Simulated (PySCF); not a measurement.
# RuO (quintet): what the fields show

```xyz
2

Ru    0.0000    0.0000   -0.2294
O     0.0000    0.0000    1.4616
```

Core potentials replace the inner electrons of Ru.

Method: PBE0/def2-TZVPP, non-relativistic Hamiltonian with scalar-relativistic core potentials where named, at a bond length of 1.691 Å in PySCF.

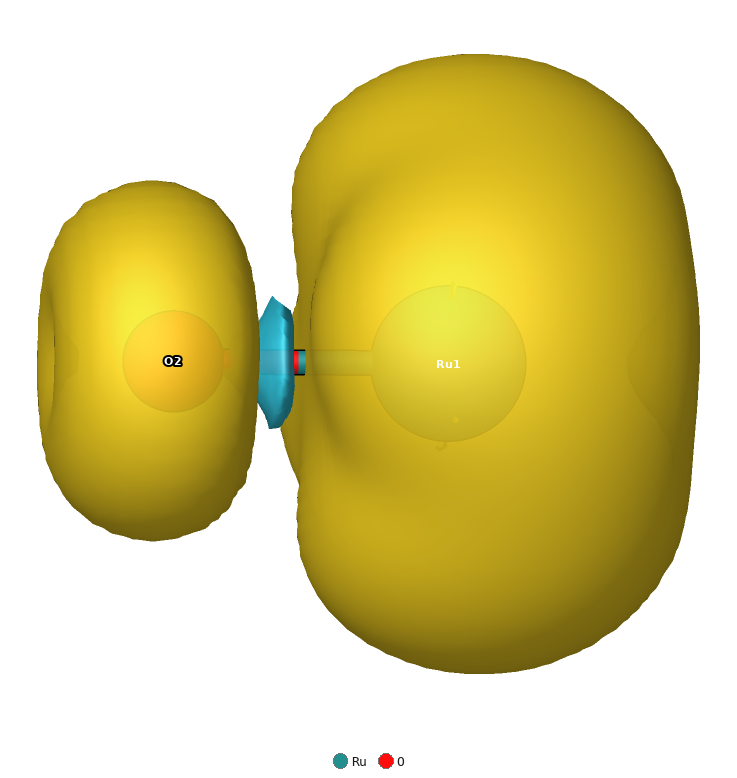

Figure 1. Isosurfaces of the spin density at +0.02 (yellow) and −0.02 e/Å³ (cyan), seen from one side.

**Where is the unpaired spin?**

The unpaired spin (4 electrons) lies mostly on Ru1 (about 3.4) and O2 (about 0.6), in electrons by Hirshfeld's partition.

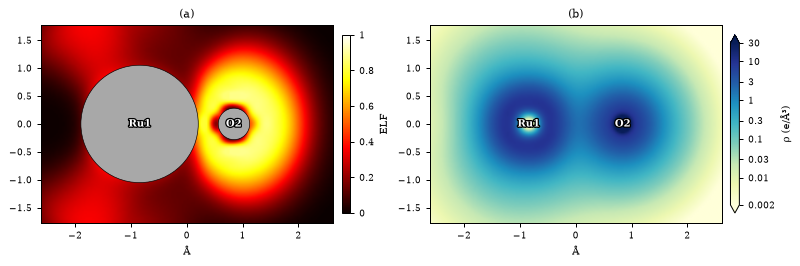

Figure 2. (a) ELF; (b) electron density on a plane that holds the molecular axis. Grey discs cover the atomic cores in the ELF map.

**Interpret the plot.**

The section cuts through Ru and O sites.
Ru–O (1.69 Å): ρ is about 1.9 e/Å³ halfway; the ELF peaks at about 0.80 in the valence shell of O, 0.6 Å from its nucleus, and is about 0.35 at the midpoint.

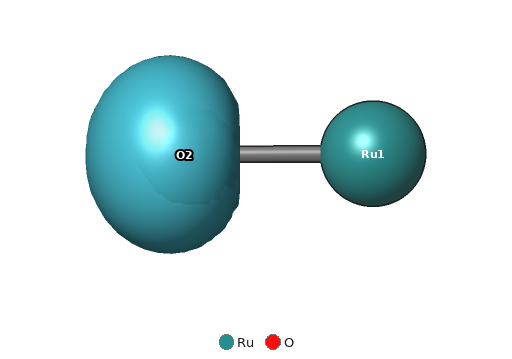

Figure 3. Isosurface of the electron localisation function at 0.75 (cyan), seen from one side. Only the valence region is drawn (cores and ρ < 0.01 e/Å³ removed).

**Where are the electrons localised?**

At this value the surface marks out one region wrapped around O (its valence shell).

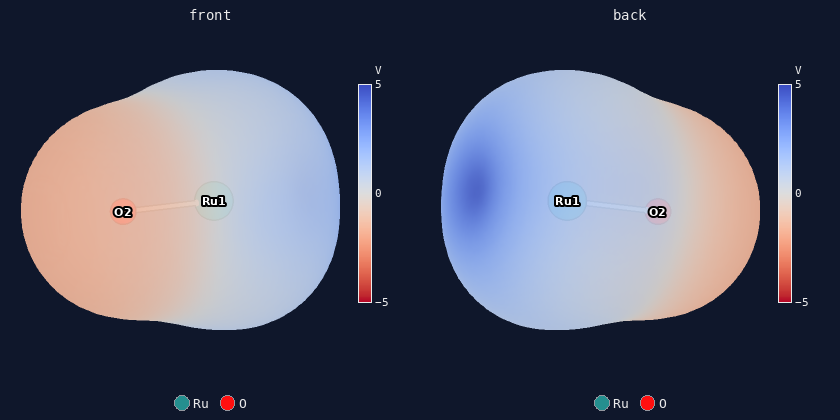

Figure 4. The electrostatic potential painted on the density surface at 0.002 e/bohr³, seen from the front and from behind; the colour scale runs from red (negative) to blue (positive).

**Describe the electrostatic potential map.**

The most negative region (about −1.6 V) lies over O2, the most positive (about +4.2 V) over Ru1. O2 is a likely acceptor of a hydrogen bond.
